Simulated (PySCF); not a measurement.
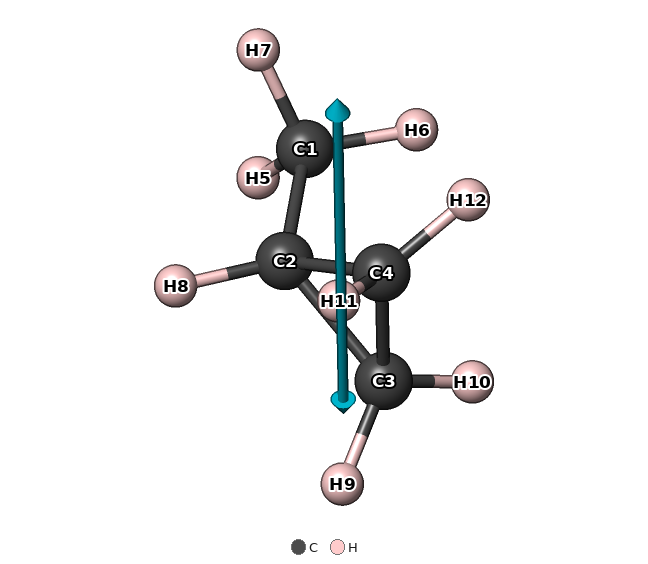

The double arrow shows the direction of the transition dipole to excited singlet state 7 (its length means nothing). The computed structure is the end point of a PBE0-D3(BJ)/def2-SVP optimisation. No frequency run is at hand to confirm it as a minimum. Method: TDDFT PBE0/def2-SVPD, vertical, gas phase, core orbitals frozen in the response (PySCF 2.14.0).

How is the transition polarised?

Nearly parallel to the C3–C4 bond.

Give its energy, strength and character.

8.70 eV (143 nm), oscillator strength 0.065, mainly HOMO−1 → LUMO+2 (weight 0.97); transition dipole 1.40 D.

The TDDFT PBE0/def2-SVPD run behind this (12 atoms in its input) took 27 s of wall time on one thread of Arm Neoverse V1, with a peak memory of 0.55 GiB. The host was shared with other jobs, which can slow a run.
